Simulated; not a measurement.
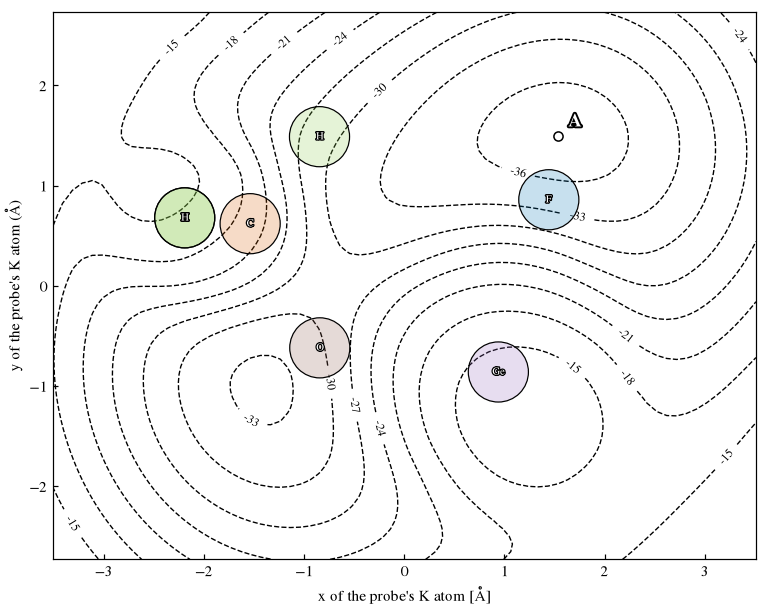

CH₃FGeO (SMILES C[O][Ge][F]) with the probe K+. The probe is moved over a plane parallel to the molecule's main plane, 3.60 Å above it. The first coordinate is: x of the probe's K atom; the second: y of the probe's K atom. Nothing is relaxed (molecule and probe rigid). The grid has 19 × 15 points. Points are written as (first, second). Energies: kJ/mol, counted from molecule and probe far apart, each relaxed in its own basis (no counterpoise correction). The calculation used RKS PBE-D4/def2-SVP.

Drawn: contour lines labelled in kJ/mol (none above −15), labelled circles for the molecule's atoms, projected on the plane, the point A. Between grid points the surface is interpolated.

Q: What is the easiest way out of the well at A, and how high is the barrier?

A: The easiest path leads from the well at (1.56 Å, 1.56 Å) [nearest 1 F at 3.67 Å] to the well at about (−1.43 Å, −0.96 Å), about 3.8 kJ/mol higher. Its highest point lies about 8.5 kJ/mol above the bottom of the first well on the interpolated surface, at (−0.78 Å, 0.00 Å) [nearest 1 H at 3.12 Å]. Seen from the upper well the barrier is about 4.7 kJ/mol. This is the barrier on the constrained surface; relaxing the other coordinates would change it.

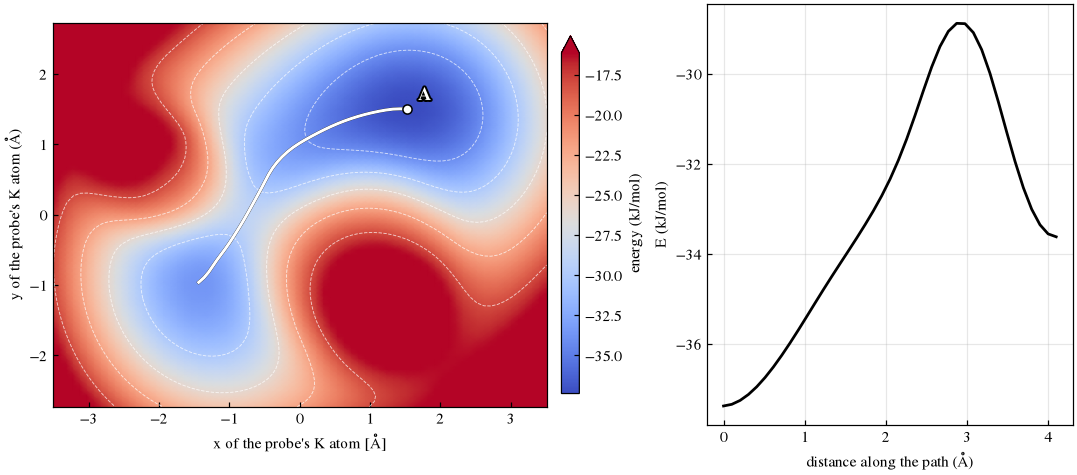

The picture shows a smooth colour map with a few white contour lines, a line along the lowest path, one colour for all values above the top of the scale, the energy along the path at the right. Between grid points the surface is interpolated.

Timing: the run behind this (8 atoms in its input) needed 28 min (wall time) on one thread of Arm Neoverse V2. The command was `dft run input.yaml --threads 1 --pin off --max-ram 2560MiB --backend cpu --events-out ev --progress --plain --runs-dir out`. The host was shared, and the program was a development build.
